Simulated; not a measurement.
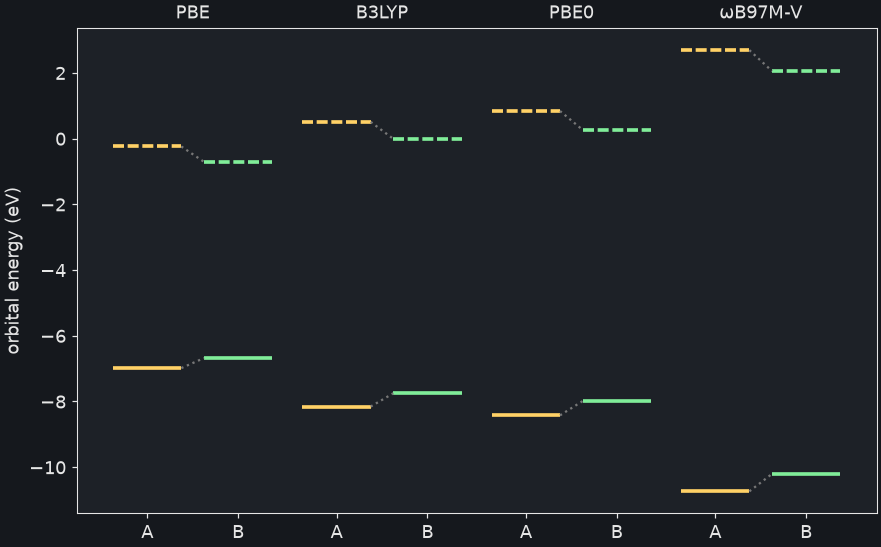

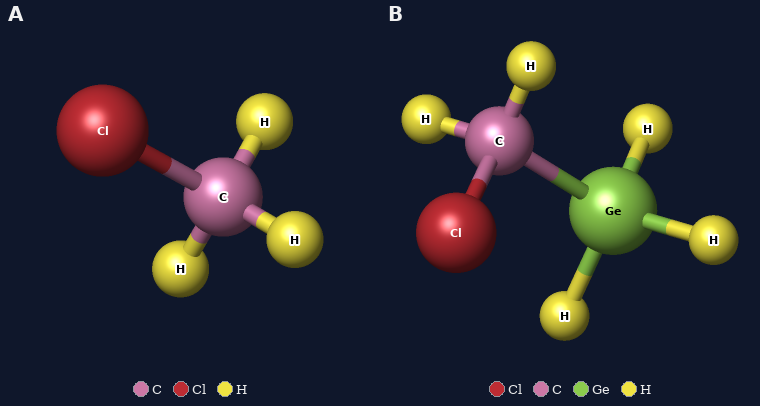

One change: A, CH₃Cl (SMILES CCl), becomes B, CH₅ClGe (SMILES Cl[CH2][GeH3]). H on C is replaced by GeH₃. HOMO (solid) and LUMO (dashed) computed in def2-TZVPP at PBE0-D4/def2-TZVP geometries, both minima by their frequencies, gas phase. Empty levels above zero depend strongly on the basis.

### What does the change do to HOMO and LUMO?

PBE: the HOMO rises by 0.31 eV, the LUMO falls by 0.47 eV, and the separation goes from 6.75 to 5.97 eV. B3LYP: the HOMO rises by 0.41 eV, the LUMO falls by 0.52 eV, and the separation goes from 8.66 to 7.74 eV. PBE0: the HOMO rises by 0.44 eV, the LUMO falls by 0.57 eV, and the separation goes from 9.26 to 8.25 eV. ωB97M-V: the HOMO rises by 0.53 eV, the LUMO falls by 0.64 eV, and the separation goes from 13.43 to 12.26 eV.

### Do the functionals agree on the effect?

They agree on the direction for both levels; the HOMO shift lies between 0.31 and 0.53 eV and the LUMO shift between −0.64 and −0.47 eV, while the separations themselves differ by up to 6.7 eV between functionals.
